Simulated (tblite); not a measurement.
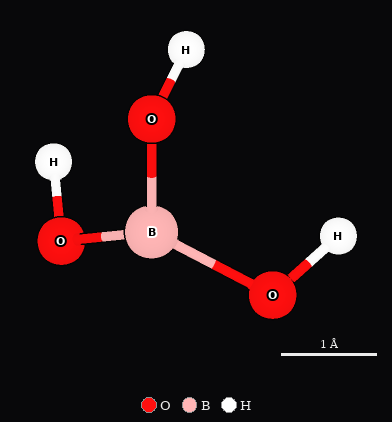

The starting structure (ball-and-stick view, seen at a tilt). Bond lengths as drawn: B–O 1.46 Å and H–O 0.99 to 1.02 Å.

# Geometry relaxation of BH3O3 (part 1 of 2)

BH3O3 (boric acid), computed with GFN2-xTB geometry optimisation, gas phase (tblite 0.8.0).

**Input**
```
{"job": {"kind": "relax", "xc": "GFN2-xTB", "basis": "xTB"}, "charge": 0, "multiplicity": 1}
O     -1.300300    -0.740300    -0.257700
B     -0.054000    -0.068500    -0.610900
O      0.018800     1.377600    -0.431100
O      1.139000    -0.877700    -0.408100
H     -1.576400    -0.573100     0.705500
H      0.118100     1.529200     0.539000
H      1.661400    -0.637400     0.409200
```

The first line tells a small driver script what to run in tblite; the rest is the geometry in Å.

Run on 1 CPU thread, shared host.

Command:
```bash
OMP_NUM_THREADS=1 python <driver script> task.json out
```

**Log**
```
step      E/eV     max force
  0    -408.41032    3.210
  1    -408.78441    2.595
  2    -409.09077    1.219
  3    -409.13846    0.698
  4    -409.23285    0.834
  5    -409.29740    1.031
  6    -409.43731    1.542
  7    -409.57307    1.543
  8    -409.75165    1.068
  9    -409.81225    0.967
 10    -409.83463    0.833
 11    -409.86193    0.704
 12    -409.88159    0.448
 13    -409.91458    0.465
 14    -409.98021    1.013
 15    -410.03234    1.116
 16    -410.11007    0.818
 17    -410.07706    1.758
 18    -410.12979    0.697
 19    -410.13588    0.550
 20    -410.14215    0.176
 21    -410.14410    0.183
 22    -410.14882    0.173
 23    -410.15096    0.128
 24    -410.15233    0.143
 25    -410.15352    0.157
 26    -410.15473    0.137
 27    -410.15539    0.070
 28    -410.15557    0.024
 29    -410.15560    0.011
 30    -410.15561    0.013
 31    -410.15563    0.016
 32    -410.15564    0.017
 33    -410.15565    0.012
 34    -410.15567    0.010
 35    -410.15568    0.010
 36    -410.15569    0.013
 37    -410.15570    0.014
 38    -410.15572    0.018
 39    -410.15578    0.043
 40    -410.15567    0.358
 41    -410.15628    0.147
 42    -410.15733    0.240
 43    -410.15534    0.156
 44    -410.15567    0.046
 45    -410.15577    0.075
 46    -410.15564    0.014
 47    -410.15564    0.011
 48    -410.15565    0.004
 49    -410.15374    1.541
 50    -410.18277    0.594
 51    -410.18666    0.282
 52    -410.19042    0.314
 53    -410.19928    0.703
 54    -410.21313    1.335
 55    -410.22981    2.028
 56    -410.26530    1.428
 57    -410.31886    0.689
 58    -410.33724    0.570
 59    -410.30453    1.955
 60    -410.36074    0.703
 61    -410.36980    0.261
 62    -410.38166    0.546
 63    -410.39065    0.652
 64    -410.40404    0.450
 65    -410.40817    0.227
 66    -410.40990    0.105
 67    -410.41085    0.116
 68    -410.41266    0.243
 69    -410.41534    0.240
 70    -410.41743    0.173
 71    -410.41816    0.045
 72    -410.41833    0.044
 73    -410.41846    0.046
 74    -410.41864    0.034
 75    -410.41876    0.048
 76    -410.41886    0.051
 77    -410.41898    0.039
 78    -410.41912    0.037
 79    -410.41921    0.024
 80    -410.41924    0.015
 81    -410.41926    0.011
 82    -410.41927    0.010
 83    -410.41927    0.010
 84    -410.41928    0.007
```

**Trajectory as extended XYZ (Å, eV, eV/Å), 64 of the 85 frames kept, from step=0 to step=84**
```
7
Properties=species:S:1:pos:R:3:forces:R:3 step=0 energy=-408.41032
O    -1.3003   -0.7403   -0.2577    1.1240   1.0810   0.8530
B    -0.0540   -0.0685   -0.6109    0.1610  -0.4240   3.1780
O     0.0188    1.3776   -0.4311    0.0950  -1.9300   0.8460
O     1.1390   -0.8777   -0.4081   -1.0700   1.3880   0.6060
H    -1.5764   -0.5731    0.7055    0.5170  -0.1480  -2.3470
H     0.1181    1.5292    0.5390   -0.1100   0.1480  -1.3630
H     1.6614   -0.6374    0.4092   -0.7180  -0.1150  -1.7730
7
Properties=species:S:1:pos:R:3:forces:R:3 step=1 energy=-408.78441
O    -1.2842   -0.7249   -0.2456    1.0410   0.5120  -0.2780
B    -0.0517   -0.0745   -0.5655    0.0990  -0.2910   2.5770
O     0.0201    1.3500   -0.4190    0.0190  -1.4570   0.0040
O     1.1237   -0.8579   -0.3995   -1.1040   0.6780  -0.0740
H    -1.5690   -0.5752    0.6720    0.0630   0.0710  -0.9650
H     0.1165    1.5313    0.5195   -0.0070   0.3550  -0.3590
H     1.6511   -0.6390    0.3838   -0.1120   0.1310  -0.9050
7
Properties=species:S:1:pos:R:3:forces:R:3 step=3 energy=-409.13846
O    -1.2424   -0.7076   -0.2603   -0.4450  -0.5030  -0.1260
B    -0.0477   -0.0859   -0.4382    0.0940  -0.0290   0.5270
O     0.0227    1.2882   -0.4098    0.0510   0.1930   0.0470
O     1.0808   -0.8345   -0.3998    0.1080  -0.6310  -0.0970
H    -1.5714   -0.5713    0.6248   -0.4320   0.0760  -0.2410
H     0.1158    1.5531    0.4952    0.0620   0.6730   0.1730
H     1.6489   -0.6322    0.3339    0.5620   0.2200  -0.2830
7
Properties=species:S:1:pos:R:3:forces:R:3 step=4 energy=-409.23285
O    -1.2550   -0.7332   -0.2801   -0.0170   0.0820   0.6520
B    -0.0441   -0.0867   -0.3760   -0.0070  -0.6190  -0.3200
O     0.0267    1.2873   -0.4008    0.0520  -0.1490   0.3900
O     1.0817   -0.8659   -0.4048   -0.1350   0.0290   0.5300
H    -1.5980   -0.5651    0.6092   -0.3510  -0.0780  -0.7530
H     0.1183    1.5925    0.4928    0.0590   0.6830   0.1070
H     1.6772   -0.6192    0.3055    0.3990   0.0520  -0.6060
7
Properties=species:S:1:pos:R:3:forces:R:3 step=5 energy=-409.29740
O    -1.2586   -0.7499   -0.2905    0.1120   0.2820   0.9500
B    -0.0433   -0.0984   -0.3281    0.0220  -0.6160  -0.8260
O     0.0308    1.2809   -0.3857    0.0370  -0.4240   0.5340
O     1.0784   -0.8875   -0.3992   -0.2990   0.2530   0.7110
H    -1.6260   -0.5607    0.5881   -0.3690  -0.1330  -0.8550
H     0.1209    1.6339    0.4901    0.0560   0.6190   0.0890
H     1.7045   -0.6084    0.2712    0.4410   0.0200  -0.6030
7
Properties=species:S:1:pos:R:3:forces:R:3 step=7 energy=-409.57307
O    -1.2601   -0.8085   -0.3018    0.2570   0.4930   1.2860
B    -0.0418   -0.1689   -0.1819    0.0790   0.1500  -1.3490
O     0.0508    1.2312   -0.2829    0.0470  -0.4140   1.2130
O     1.0571   -0.9657   -0.3328    0.4120   0.8550   1.2160
H    -1.7749   -0.5462    0.4769   -0.2700  -0.1220  -0.8370
H     0.1336    1.8319    0.4753   -0.0730  -0.5900  -0.6440
H     1.8419   -0.5640    0.0929   -0.4520  -0.3720  -0.8850
7
Properties=species:S:1:pos:R:3:forces:R:3 step=8 energy=-409.75165
O    -1.2494   -0.8153   -0.2751    0.1410  -0.1290   0.4810
B    -0.0424   -0.1960   -0.1829    0.2720   0.9930  -0.2820
O     0.0588    1.2062   -0.2158   -0.0190  -0.4400   0.3890
O     1.0609   -0.9701   -0.2743    0.1010   0.0970   0.4220
H    -1.8388   -0.5439    0.4251   -0.3520   0.1690  -0.3460
H     0.1368    1.8874    0.4594   -0.0670  -0.7060  -0.2500
H     1.8807   -0.5586    0.0095   -0.0770   0.0160  -0.4140
7
Properties=species:S:1:pos:R:3:forces:R:3 step=9 energy=-409.81225
O    -1.2405   -0.8264   -0.2586    0.0070  -0.1310   0.4720
B    -0.0373   -0.1952   -0.1705    0.0930   0.6310   0.0930
O     0.0635    1.1809   -0.1724    0.0140   0.2250   0.2620
O     1.0602   -0.9779   -0.2368    0.5500   0.1660   0.2640
H    -1.8868   -0.5376    0.3870   -0.0920   0.1720  -0.4350
H     0.1382    1.9169    0.4474   -0.0880  -0.9170  -0.2940
H     1.9094   -0.5509   -0.0503   -0.4830  -0.1450  -0.3610
7
Properties=species:S:1:pos:R:3:forces:R:3 step=11 energy=-409.86193
O    -1.2213   -0.8421   -0.2229   -0.2760  -0.0360   0.5080
B    -0.0295   -0.1817   -0.1508   -0.0240  -0.4000   0.4250
O     0.0690    1.1549   -0.1185   -0.0050   0.6160  -0.3400
O     1.0677   -0.9802   -0.1826    0.5790   0.2100  -0.0570
H    -1.9488   -0.5218    0.3263    0.3560   0.1080  -0.5700
H     0.1373    1.9242    0.4294   -0.0380  -0.3220   0.1790
H     1.9324   -0.5435   -0.1351   -0.5930  -0.1760  -0.1440
7
Properties=species:S:1:pos:R:3:forces:R:3 step=12 energy=-409.88159
O    -1.2240   -0.8418   -0.2252    0.0130  -0.1050   0.4160
B    -0.0307   -0.1876   -0.1418    0.0340  -0.0370   0.2140
O     0.0677    1.1645   -0.1351   -0.0280   0.2500  -0.2690
O     1.0689   -0.9791   -0.1935    0.2520   0.0910   0.0300
H    -1.9363   -0.5204    0.3298    0.0560   0.1960  -0.3990
H     0.1368    1.9184    0.4360   -0.0380  -0.3640   0.1690
H     1.9243   -0.5441   -0.1243   -0.2880  -0.0310  -0.1610
7
Properties=species:S:1:pos:R:3:forces:R:3 step=13 energy=-409.91458
O    -1.2169   -0.8502   -0.2099    0.1440  -0.1290   0.4230
B    -0.0290   -0.1935   -0.1131    0.0950   0.1370  -0.0820
O     0.0673    1.1694   -0.1444   -0.0580  -0.0150  -0.2280
O     1.0738   -0.9783   -0.1878   -0.1090  -0.0480   0.0840
H    -1.9440   -0.5072    0.3046   -0.0930   0.2360  -0.2960
H     0.1353    1.9101    0.4429   -0.0320  -0.3140   0.2170
H     1.9201   -0.5405   -0.1466    0.0530   0.1330  -0.1190
7
Properties=species:S:1:pos:R:3:forces:R:3 step=15 energy=-410.03234
O    -1.1755   -0.8936   -0.0873   -0.6590   0.4980   0.7500
B    -0.0129   -0.2013   -0.0162    0.0500   0.0630  -0.7720
O     0.0621    1.1755   -0.1772   -0.1260  -0.3550  -0.0630
O     1.0969   -0.9737   -0.1238   -0.3060  -0.0830   0.2280
H    -2.0002   -0.4306    0.1516    0.7470  -0.2620  -0.3910
H     0.1255    1.8483    0.4853   -0.0040  -0.0880   0.2760
H     1.9109   -0.5149   -0.2866    0.2980   0.2260  -0.0260
7
Properties=species:S:1:pos:R:3:forces:R:3 step=16 energy=-410.11007
O    -1.1688   -0.8935    0.0026    0.1750   0.3630   0.2990
B    -0.0047   -0.1862   -0.0407   -0.3470  -0.6170  -0.4090
O     0.0496    1.1817   -0.2265   -0.0470   0.2410   0.3730
O     1.1029   -0.9625   -0.0945   -0.5230  -0.1680   0.1840
H    -1.9815   -0.3960    0.0940    0.0750   0.0540  -0.1060
H     0.1174    1.7669    0.5292   -0.0270  -0.2200  -0.2290
H     1.8918   -0.5006   -0.3183    0.6940   0.3480  -0.1110
7
Properties=species:S:1:pos:R:3:forces:R:3 step=17 energy=-410.07706
O    -1.1569   -0.8977    0.0833   -1.2690   1.2140  -0.0890
B    -0.0031   -0.1917   -0.0442   -0.2900  -0.4620   0.0040
O     0.0438    1.1843   -0.2311   -0.0800  -0.1470  -0.0230
O     1.1090   -0.9603   -0.0484    1.0230   0.7140  -0.5710
H    -1.9971   -0.3641    0.0209    1.3650  -0.8150   0.1360
H     0.1117    1.7224    0.5502   -0.0030   0.0420   0.0220
H     1.8993   -0.4831   -0.3849   -0.7470  -0.5460   0.5210
7
Properties=species:S:1:pos:R:3:forces:R:3 step=19 energy=-410.13588
O    -1.1619   -0.8835    0.0494   -0.2250   0.0450   0.1360
B    -0.0118   -0.1964   -0.0632    0.0950  -0.0320  -0.1330
O     0.0416    1.1870   -0.2444   -0.0420   0.0720   0.4350
O     1.1060   -0.9548   -0.0821   -0.2910  -0.1580   0.0330
H    -1.9730   -0.3780    0.0683    0.0110   0.0600  -0.0440
H     0.1134    1.7272    0.5480   -0.0360  -0.2360  -0.3720
H     1.8924   -0.4917   -0.3300    0.4870   0.2490  -0.0560
7
Properties=species:S:1:pos:R:3:forces:R:3 step=20 energy=-410.14215
O    -1.1649   -0.8826    0.0548   -0.1420   0.0640   0.0830
B    -0.0113   -0.1970   -0.0674    0.0050  -0.0740   0.0100
O     0.0412    1.1851   -0.2364   -0.0640  -0.0820   0.0500
O     1.1064   -0.9557   -0.0773    0.0570   0.0420  -0.1240
H    -1.9764   -0.3771    0.0635    0.0310   0.0650  -0.0330
H     0.1132    1.7268    0.5448   -0.0080  -0.0530  -0.0550
H     1.8984   -0.4896   -0.3363    0.1220   0.0390   0.0690
7
Properties=species:S:1:pos:R:3:forces:R:3 step=21 energy=-410.14410
O    -1.1666   -0.8811    0.0621   -0.0700   0.0350   0.0550
B    -0.0114   -0.1985   -0.0696   -0.0110  -0.0630   0.0480
O     0.0392    1.1842   -0.2374   -0.0640  -0.1070  -0.0020
O     1.1079   -0.9545   -0.0775    0.0940   0.0540  -0.1470
H    -1.9756   -0.3733    0.0595   -0.0070   0.0860  -0.0240
H     0.1125    1.7207    0.5459   -0.0040  -0.0170  -0.0160
H     1.9008   -0.4876   -0.3373    0.0620   0.0120   0.0860
7
Properties=species:S:1:pos:R:3:forces:R:3 step=23 energy=-410.15096
O    -1.1765   -0.8750    0.0904    0.1030  -0.0680  -0.0050
B    -0.0126   -0.2094   -0.0686    0.0100   0.0170   0.0210
O     0.0264    1.1742   -0.2422   -0.0430  -0.1070  -0.0560
O     1.1178   -0.9485   -0.0919   -0.0020  -0.0430  -0.0890
H    -1.9726   -0.3507    0.0440   -0.0360   0.0950   0.0080
H     0.1094    1.6964    0.5477    0.0060   0.0780   0.0470
H     1.9149   -0.4773   -0.3337   -0.0370   0.0270   0.0730
7
Properties=species:S:1:pos:R:3:forces:R:3 step=24 energy=-410.15233
O    -1.1789   -0.8749    0.0917    0.1150  -0.0850   0.0050
B    -0.0126   -0.2124   -0.0658    0.0260   0.0130  -0.0360
O     0.0226    1.1700   -0.2420   -0.0290  -0.0530  -0.0140
O     1.1198   -0.9488   -0.1008   -0.0830  -0.0820  -0.0340
H    -1.9717   -0.3451    0.0446   -0.0240   0.0830   0.0090
H     0.1091    1.6958    0.5457    0.0050   0.0660   0.0240
H     1.9184   -0.4748   -0.3275   -0.0100   0.0580   0.0460
7
Properties=species:S:1:pos:R:3:forces:R:3 step=25 energy=-410.15352
O    -1.1799   -0.8762    0.0893    0.0990  -0.0790   0.0170
B    -0.0124   -0.2148   -0.0647    0.0250   0.0000  -0.0740
O     0.0196    1.1666   -0.2410   -0.0130   0.0000   0.0280
O     1.1202   -0.9510   -0.1101   -0.1280  -0.0910   0.0080
H    -1.9702   -0.3409    0.0483   -0.0040   0.0620   0.0060
H     0.1093    1.6988    0.5431    0.0040   0.0360  -0.0070
H     1.9201   -0.4727   -0.3190    0.0170   0.0740   0.0220
7
Properties=species:S:1:pos:R:3:forces:R:3 step=27 energy=-410.15539
O    -1.1785   -0.8806    0.0834    0.0030  -0.0190   0.0140
B    -0.0120   -0.2182   -0.0714   -0.0060  -0.0090  -0.0420
O     0.0143    1.1633   -0.2390    0.0130   0.0340   0.0380
O     1.1169   -0.9578   -0.1271   -0.0600  -0.0250   0.0270
H    -1.9636   -0.3341    0.0596    0.0270   0.0000  -0.0040
H     0.1100    1.7055    0.5383    0.0050  -0.0160  -0.0260
H     1.9196   -0.4682   -0.2980    0.0170   0.0360  -0.0080
7
Properties=species:S:1:pos:R:3:forces:R:3 step=28 energy=-410.15557
O    -1.1776   -0.8813    0.0840   -0.0100  -0.0070   0.0030
B    -0.0122   -0.2181   -0.0745   -0.0100  -0.0040  -0.0070
O     0.0142    1.1641   -0.2393    0.0100   0.0090   0.0120
O     1.1157   -0.9585   -0.1273   -0.0200  -0.0050   0.0120
H    -1.9619   -0.3337    0.0606    0.0160  -0.0030  -0.0030
H     0.1101    1.7047    0.5385    0.0070  -0.0090  -0.0100
H     1.9185   -0.4675   -0.2962    0.0080   0.0190  -0.0070
7
Properties=species:S:1:pos:R:3:forces:R:3 step=29 energy=-410.15560
O    -1.1775   -0.8813    0.0848   -0.0080  -0.0050  -0.0010
B    -0.0125   -0.2179   -0.0751   -0.0070  -0.0020   0.0030
O     0.0145    1.1646   -0.2396    0.0070  -0.0030   0.0030
O     1.1153   -0.9584   -0.1262   -0.0010   0.0040   0.0030
H    -1.9615   -0.3338    0.0599    0.0070  -0.0010  -0.0020
H     0.1102    1.7038    0.5390    0.0070  -0.0020  -0.0040
H     1.9181   -0.4673   -0.2970   -0.0050   0.0100  -0.0020
7
Properties=species:S:1:pos:R:3:forces:R:3 step=31 energy=-410.15563
O    -1.1777   -0.8817    0.0854   -0.0040   0.0000  -0.0020
B    -0.0129   -0.2179   -0.0746    0.0000  -0.0050   0.0030
O     0.0152    1.1644   -0.2397    0.0000  -0.0050  -0.0020
O     1.1152   -0.9580   -0.1251    0.0140   0.0050  -0.0020
H    -1.9613   -0.3338    0.0590    0.0000   0.0000   0.0000
H     0.1106    1.7033    0.5391    0.0070   0.0030   0.0010
H     1.9176   -0.4665   -0.2982   -0.0160   0.0020   0.0030
7
Properties=species:S:1:pos:R:3:forces:R:3 step=32 energy=-410.15564
O    -1.1780   -0.8821    0.0855   -0.0010   0.0040  -0.0020
B    -0.0132   -0.2182   -0.0742    0.0040  -0.0060   0.0010
O     0.0155    1.1640   -0.2395   -0.0040  -0.0030  -0.0020
O     1.1152   -0.9578   -0.1249    0.0150   0.0020  -0.0020
H    -1.9611   -0.3336    0.0585   -0.0040  -0.0010   0.0000
H     0.1112    1.7032    0.5389    0.0070   0.0030   0.0020
H     1.9171   -0.4657   -0.2986   -0.0170   0.0010   0.0040
7
Properties=species:S:1:pos:R:3:forces:R:3 step=33 energy=-410.15565
O    -1.1784   -0.8826    0.0853    0.0020   0.0070  -0.0020
B    -0.0134   -0.2187   -0.0738    0.0060  -0.0060  -0.0010
O     0.0157    1.1634   -0.2392   -0.0080   0.0010  -0.0010
O     1.1153   -0.9577   -0.1249    0.0110  -0.0030   0.0000
H    -1.9609   -0.3333    0.0583   -0.0060  -0.0020   0.0010
H     0.1120    1.7034    0.5387    0.0070   0.0010   0.0010
H     1.9164   -0.4646   -0.2986   -0.0110   0.0020   0.0030
7
Properties=species:S:1:pos:R:3:forces:R:3 step=35 energy=-410.15568
O    -1.1789   -0.8830    0.0849    0.0040   0.0050  -0.0020
B    -0.0135   -0.2198   -0.0735    0.0030   0.0020  -0.0010
O     0.0155    1.1625   -0.2388   -0.0100   0.0030   0.0010
O     1.1157   -0.9581   -0.1252   -0.0060  -0.0070   0.0050
H    -1.9609   -0.3329    0.0583   -0.0050  -0.0030   0.0000
H     0.1136    1.7037    0.5381    0.0080  -0.0050  -0.0020
H     1.9152   -0.4626   -0.2981    0.0060   0.0060  -0.0010
7
Properties=species:S:1:pos:R:3:forces:R:3 step=36 energy=-410.15569
O    -1.1790   -0.8829    0.0848    0.0030  -0.0010  -0.0020
B    -0.0134   -0.2202   -0.0734   -0.0010   0.0060   0.0000
O     0.0151    1.1622   -0.2386   -0.0090   0.0020   0.0000
O     1.1160   -0.9583   -0.1250   -0.0110  -0.0040   0.0050
H    -1.9611   -0.3329    0.0581   -0.0030  -0.0020   0.0000
H     0.1145    1.7036    0.5380    0.0090  -0.0060  -0.0020
H     1.9146   -0.4617   -0.2980    0.0120   0.0050  -0.0010
7
Properties=species:S:1:pos:R:3:forces:R:3 step=37 energy=-410.15570
O    -1.1791   -0.8828    0.0848    0.0020  -0.0070  -0.0020
B    -0.0134   -0.2204   -0.0734   -0.0060   0.0080   0.0010
O     0.0145    1.1620   -0.2386   -0.0080   0.0010  -0.0010
O     1.1162   -0.9585   -0.1244   -0.0120   0.0030   0.0040
H    -1.9614   -0.3330    0.0578   -0.0010  -0.0010   0.0000
H     0.1158    1.7032    0.5379    0.0110  -0.0050  -0.0010
H     1.9139   -0.4607   -0.2982    0.0140   0.0010   0.0000
7
Properties=species:S:1:pos:R:3:forces:R:3 step=39 energy=-410.15578
O    -1.1797   -0.8826    0.0841   -0.0050  -0.0360  -0.0030
B    -0.0137   -0.2213   -0.0728   -0.0240   0.0060   0.0030
O     0.0104    1.1611   -0.2386   -0.0110   0.0000  -0.0060
O     1.1169   -0.9585   -0.1206    0.0000   0.0430  -0.0040
H    -1.9628   -0.3342    0.0558    0.0030   0.0050   0.0000
H     0.1250    1.7003    0.5372    0.0260   0.0050   0.0030
H     1.9106   -0.4549   -0.2993    0.0110  -0.0240   0.0080
7
Properties=species:S:1:pos:R:3:forces:R:3 step=40 energy=-410.15567
O    -1.1843   -0.8835    0.0777   -0.0470  -0.2080  -0.0090
B    -0.0176   -0.2274   -0.0689   -0.1300  -0.0020   0.0030
O    -0.0190    1.1550   -0.2381    0.0120   0.1130   0.1770
O     1.1216   -0.9572   -0.0964    0.1090   0.3330  -0.0710
H    -1.9721   -0.3424    0.0444    0.0320   0.0380  -0.0060
H     0.1892    1.6819    0.5315    0.0740  -0.0520  -0.1690
H     1.8890   -0.4166   -0.3043   -0.0490  -0.2220   0.0750
7
Properties=species:S:1:pos:R:3:forces:R:3 step=41 energy=-410.15628
O    -1.1815   -0.8831    0.0804   -0.0260  -0.1090  -0.0050
B    -0.0156   -0.2233   -0.0713   -0.0640   0.0000   0.0060
O    -0.0023    1.1588   -0.2376   -0.0310  -0.0010  -0.0220
O     1.1186   -0.9574   -0.1105    0.0320   0.1410  -0.0250
H    -1.9671   -0.3384    0.0518    0.0170   0.0200  -0.0040
H     0.1525    1.6929    0.5340    0.0710   0.0380   0.0200
H     1.9020   -0.4397   -0.3009    0.0010  -0.0890   0.0290
7
Properties=species:S:1:pos:R:3:forces:R:3 step=43 energy=-410.15534
O    -1.1780   -0.8811    0.0884    0.0040  -0.0030  -0.0030
B    -0.0122   -0.2197   -0.0732   -0.0050   0.0020  -0.0060
O     0.0179    1.1630   -0.2416    0.0220   0.0720   0.1330
O     1.1161   -0.9597   -0.1241    0.0120   0.0250  -0.0050
H    -1.9604   -0.3320    0.0562   -0.0070   0.0020   0.0050
H     0.1083    1.7027    0.5413   -0.0140  -0.0850  -0.1300
H     1.9149   -0.4634   -0.3012   -0.0120  -0.0130   0.0070
```

Time and hardware: the GFN2-xTB geometry optimisation behind this (7 atoms in its input) took 0.13 s of wall time on one thread of Arm Neoverse V1. The machine was shared, so the time is rough.
